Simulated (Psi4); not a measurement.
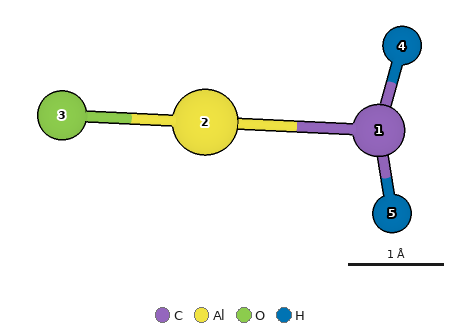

Figure 1. The structure (ball-and-stick view, seen at a tilt; atoms are numbered from 1 in the order of the input). Sticks mark near contacts. Bond lengths as drawn: Al–C 1.93 Å, Al–O 1.60 Å and C–H 1.09 Å.

**Run report: CH2AlO, optimise calculation**

The run: optimise calculation of CH2AlO, multiplicity 2. Method and program: HF/def2-SVP, UHF (Psi4 1.11).

The run did not end well.

Input (job.inp)
```
memory 1600 mb

molecule system {
  0 2
  C     -0.412500     0.498200    -0.315400
  Al     0.696700    -0.841400     0.532500
  O      1.611700    -1.946300     1.232100
  H     -1.383600     0.560900     0.180800
  H     -0.577400     0.249400    -1.366100
  symmetry c1
}

set globals {
  reference uhf
  geom_maxiter 50
  d_convergence 1e-06
  maxiter 150
  damping_percentage 30
  guess sap
}

energy_value = optimize('scf/def2-SVP')
```

Launched with:
```bash
psi4 -n 1 job.inp job.out
```

Log
```
Psi4 1.11 release

gradient() will perform analytic gradient computation.

   => Loading Basis Set <=

    Name: DEF2-SVP
    Role: ORBITAL
    Keyword: BASIS

         ---------------------------------------------------------
                                   SCF
                              UHF Reference
                        1 Threads,   1525 MiB Core
         ---------------------------------------------------------

  ==> Geometry <==

    Molecular point group: c1
    Full point group: C1

    Geometry (in Angstrom), charge = 0, multiplicity = 2:

       Center              X                  Y                   Z               Mass
    ------------   -----------------  -----------------  -----------------  -----------------
         C           -1.073130065829     1.323544662978    -0.825920351390    12.000000000000
         AL           0.036069934171    -0.016055337022     0.021979648610    26.981538530000
         O            0.951069934171    -1.120955337022     0.721579648610    15.994914619570
         H           -2.044230065829     1.386244662978    -0.329720351390     1.007825032230
         H           -1.238030065829     1.074744662978    -1.876620351390     1.007825032230

  Running in c1 symmetry.

  Rotational constants: A =      8.28972  B =      0.17395  C =      0.17195 [cm^-1]
  Rotational constants: A = 248519.62031  B =   5214.95956  C =   5154.80465 [MHz]
  Nuclear repulsion =   76.643318875481327

  Charge       = 0
  Multiplicity = 2
  Electrons    = 29
  Nalpha       = 15
  Nbeta        = 14

  ==> Algorithm <==

  SCF Algorithm Type is DF.
  DIIS enabled.
  MOM disabled.
  Fractional occupation disabled.
  Guess Type is SAP.
  Energy threshold   = 1.00e-08
  Density threshold  = 1.00e-06
  Integral threshold = 1.00e-12

  ==> Primary Basis <==

  Basis Set: DEF2-SVP
    Blend: DEF2-SVP
    Number of shells: 26
    Number of basis functions: 56
    Number of Cartesian functions: 59
    Spherical Harmonics?: true
    Max angular momentum: 2

   => Loading Basis Set <=

    Name: (DEF2-SVP AUX)
    Role: JKFIT
    Keyword: DF_BASIS_SCF

  ==> Integral Setup <==

  DFHelper Memory: AOs need 0.009 GiB; user supplied 1.118 GiB.
  SCF_SUBTYPE=INCORE selected. In-core MEM_DF algorithm will be used.
  Using in-core AOs.

  ==> MemDFJK: Density-Fitted J/K Matrices <==

    J tasked:                   Yes
    K tasked:                   Yes
    wK tasked:                   No
    Memory [MiB]:              1144
    Algorithm:                 Core
    Schwarz Cutoff:           1E-12
    Mask sparsity (%):       1.4668
    Fitting Condition:        1E-10

   => Auxiliary Basis Set <=

  Basis Set: (DEF2-SVP AUX)
    Blend: DEF2-UNIVERSAL-JKFIT
    Number of shells: 100
    Number of basis functions: 316
    Number of Cartesian functions: 377
    Spherical Harmonics?: true
    Max angular momentum: 4

  Minimum eigenvalue in the overlap matrix is 1.6922052731E-02.
  Reciprocal condition number of the overlap matrix is 3.6652283279E-03.
    Using symmetric orthogonalization.

  ==> Pre-Iterations <==

  ==> SAP guess <==

   => Molecular Quadrature <=

    Radial Scheme          =       TREUTLER
    Pruning Scheme         =           NONE
    Nuclear Scheme         =       TREUTLER

    Blocking Scheme        =         OCTREE
    BS radius alpha        =              1
    Pruning alpha          =              1
    Radial Points          =             75
    Spherical Points       =            302
    Total Points           =         109271
    Total Blocks           =            873
    Max Points             =            256
    Max Functions          =             55
    Weights Tolerance      =       1.00E-15

   -------------------------------------------------------
    Irrep   Nso     Nmo     Nalpha   Nbeta   Ndocc  Nsocc
   -------------------------------------------------------
     A         56      56      15      14      14       1
   -------------------------------------------------------
    Total      56      56      15      14      14       1
   -------------------------------------------------------

  ==> Iterations <==

                           Total Energy        Delta E     RMS |[F,P]|

   @DF-UHF iter   1:  -354.47547689217254   -3.54475e+02   2.30248e-02 ADIIS/DIIS
   @DF-UHF iter   2:  -354.40583343176974    6.96435e-02   1.91628e-02 ADIIS/DIIS/DAMP=30%
   @DF-UHF iter   3:  -355.08113124811018   -6.75298e-01   3.62291e-03 ADIIS/DIIS/DAMP=30%
   @DF-UHF iter   4:  -355.28819919705199   -2.07068e-01   3.23566e-03 ADIIS/DIIS/DAMP=30%
   @DF-UHF iter   5:  -355.46690657886779   -1.78707e-01   1.77406e-03 ADIIS/DIIS/DAMP=30%
   @DF-UHF iter   6:  -355.46993132724208   -3.02475e-03   1.16340e-03 ADIIS/DIIS/DAMP=30%
   @DF-UHF iter   7:  -355.50102421429142   -3.10929e-02   1.04538e-03 ADIIS/DIIS/DAMP=30%
   @DF-UHF iter   8:  -355.50832037780435   -7.29616e-03   9.24805e-04 ADIIS/DIIS/DAMP=30%
   @DF-UHF iter   9:  -355.51003604564198   -1.71567e-03   5.93259e-04 ADIIS/DIIS/DAMP=30%
   @DF-UHF iter  10:  -355.50883849856808    1.19755e-03   3.83229e-04 ADIIS/DIIS/DAMP=30%
[... 130 lines of further cycles ...]
   @DF-UHF iter 141:  -355.50405671884232    8.59199e-04   2.18103e-04 ADIIS/DIIS/DAMP=30%
   @DF-UHF iter 142:  -355.50447203960948   -4.15321e-04   1.92375e-04 ADIIS/DIIS/DAMP=30%
   @DF-UHF iter 143:  -355.50465857947728   -1.86540e-04   1.97627e-04 ADIIS/DIIS/DAMP=30%
   @DF-UHF iter 144:  -355.50450893272546    1.49647e-04   2.17618e-04 ADIIS/DIIS/DAMP=30%
   @DF-UHF iter 145:  -355.50442140479169    8.75279e-05   2.38299e-04 ADIIS/DIIS/DAMP=30%
   @DF-UHF iter 146:  -355.50354094891668    8.80456e-04   2.69107e-04 ADIIS/DIIS/DAMP=30%
   @DF-UHF iter 147:  -355.50458886371763   -1.04791e-03   2.87028e-04 ADIIS/DIIS/DAMP=30%
   @DF-UHF iter 148:  -355.50246605019515    2.12281e-03   2.33674e-04 ADIIS/DIIS/DAMP=30%
   @DF-UHF iter 149:  -355.50464596636562   -2.17992e-03   2.12058e-04 ADIIS/DIIS/DAMP=30%
   @DF-UHF iter 150:  -355.50019136076810    4.45461e-03   2.27368e-04 ADIIS/DIIS/DAMP=30%

PsiException: Could not converge SCF iterations in 150 iterations.

  Failed to converge.

psi4.driver.p4util.exceptions.SCFConvergenceError: Could not converge SCF iterations in 150 iterations.

Printing out the relevant lines from the Psithon --> Python processed input file:
    core.set_global_option("GEOM_MAXITER", 50)
    core.set_global_option("D_CONVERGENCE", 1e-06)
    core.set_global_option("MAXITER", 150)
    core.set_global_option("DAMPING_PERCENTAGE", 30)
    core.set_global_option("GUESS", "sap")
--> energy_value = optimize('scf/def2-SVP')

!-------------------------------------------------------!
!                                                       !
!  Could not converge SCF iterations in 150 iterations. !
!                                                       !
!-------------------------------------------------------!

    Psi4 run time: 0:00:04.10
```

Outcome

| quantity | value |
| --- | --- |
| outcome | not converged |
| hardware | 1 thread of Intel Xeon @ 2.50GHz (Skylake/Cascade Lake), 96 GiB of memory available, shared host |
| wall time | 5.4 s |
| peak memory | 0.21 GiB |

Diagnosis

The run did not converge: “Could not converge SCF iterations in 150 iterations.” Its last values are not results.
